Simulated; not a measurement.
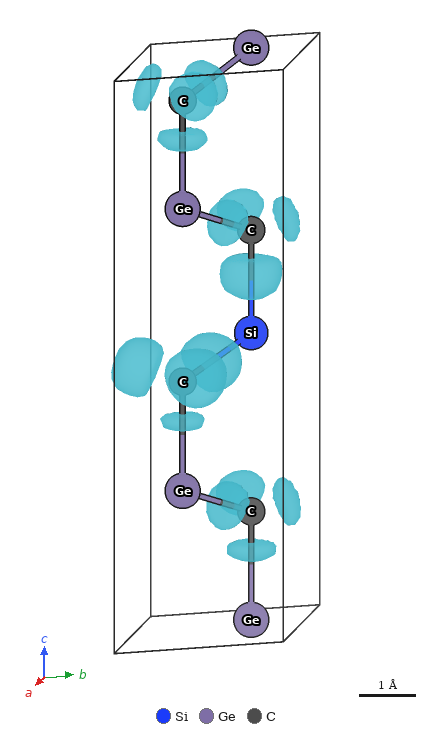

The picture shows: SiGe₃C₄. Isosurface of the electron localisation function at 0.8 (cyan), seen slightly off an axis. Core shells and regions of very low density are left out. Sticks mark near contacts.

Space group P3m1; a structure generated by program, which may or may not match a known phase.

Level of theory: DFT PBE, scalar-relativistic, plane waves, PAW.

Describe the localisation domains.

The ELF exceeds this value in four regions between bonded C–Si atoms (shared pairs) and twelve lobes of the valence shell of C pointing towards Ge (polar bonds), counted in one cell of 8 atoms. Any copies at cell faces, edges or corners count once.

Values along some short contacts:
Si–C (1.90 Å): the ELF peaks at about 0.95 between the atoms: a covalent bond. Ge–C (1.97 Å): the ELF peaks at about 0.90 in the valence shell of C, 0.7 Å from its nucleus, and is about 0.70 at the midpoint.

Cost: the PBE single point behind this (8 atoms in its input) needed 3.8 min of wall time on one thread of Arm Neoverse V2, with a peak memory of 0.75 GiB. The host was shared, and the program was a development build.
